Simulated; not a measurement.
## Errors in the atomisation enthalpy at 298 K

6 molecules, all hydrocarbons; the atomisation enthalpy at 298 K in kJ/mol, computed less measured. Shapes, held fixed at every level: PBE0-D4/def2-TZVP. Flexible molecules stand in one conformer, not always the lowest. Thermal terms are harmonic and unscaled (PBE0-D4/def2-TZVP); the spin-orbit lowering of the free atoms is taken from their spectra. Programs: an electronic-structure code. Measured values: Active Thermochemical Tables, CRC Handbook of Chemistry and Physics.

Levels: A = BHLYP-D4/def2-TZVPP; B = wB97X-V/def2-TZVPP; C = CCSD(T)/def2-SVP.

| molecule | from tabulated heats | A | B | C |
| --- | --- | --- | --- | --- |
| C3H4 (allene) | 2832 | -81 | -10 | -121 |
| C3H6 (propene) | 3438 | -78 | -9 | -136 |
| C4H8 (1-butene) | 4612 | -105 | -10 | -180 |
| C4H10 (butane) | 5173 | -99 | -2 | -194 |
| C5H10 (1,1-dimethylcyclopropane) | 5773 | -133 | +6 | -214 |
| C5H10 (2-methyl-2-butene) | 5806 | -131 | -9 | -224 |

(1) Sum up the errors.

## Answers

(1) 
| level | kind | mean error | mean absolute error | worst case |
| --- | --- | --- | --- | --- |
| BHLYP-D4/def2-TZVPP | global hybrid | -104.5 | 104.5 | C5H10 (1,1-dimethylcyclopropane) |
| wB97X-V/def2-TZVPP | range-separated hybrid | -5.7 | 7.7 | C3H4 |
| CCSD(T)/def2-SVP | coupled cluster or CI | -178.2 | 178.2 | C5H10 (2-methyl-2-butene) |

On this set wB97X-V/def2-TZVPP has the smallest mean absolute error and CCSD(T)/def2-SVP the largest. BHLYP-D4/def2-TZVPP is too low in 6 of 6; wB97X-V/def2-TZVPP is too low in 5 of 6; CCSD(T)/def2-SVP is too low in 6 of 6. For BHLYP-D4/def2-TZVPP and CCSD(T)/def2-SVP the error grows with the size of the molecule. Correlated wave functions converge slowly with the basis. The set is small.

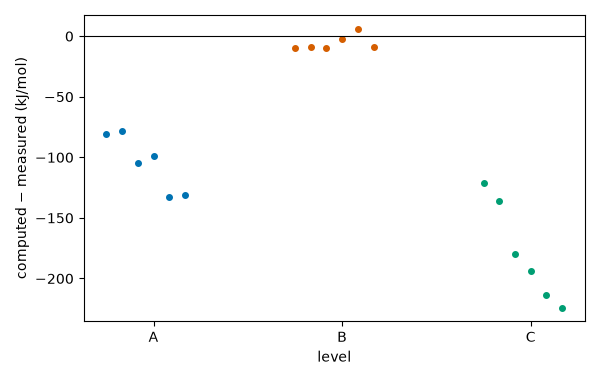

Errors of each level, one point a molecule.

Wall-clock times with 7 to 15 atoms in the input: BHLYP-D4/def2-TZVPP single point (6 runs), 0.81 to 3.7 s each; CCSD(T)/def2-SVP single point (6 runs), 0.5 to 9 s each; wB97X-V/def2-TZVPP single point (6 runs), 2.2 to 9.5 s each; PBE0-D4/def2-TZVP vibrational analysis (6 runs), 21 s to 3.7 min each. They ran on 2 to 4 threads of Arm Neoverse V1 (where recorded). The times give a sense of scale, and aren't a controlled comparison. Some hosts were shared with other jobs. The program was a development build.
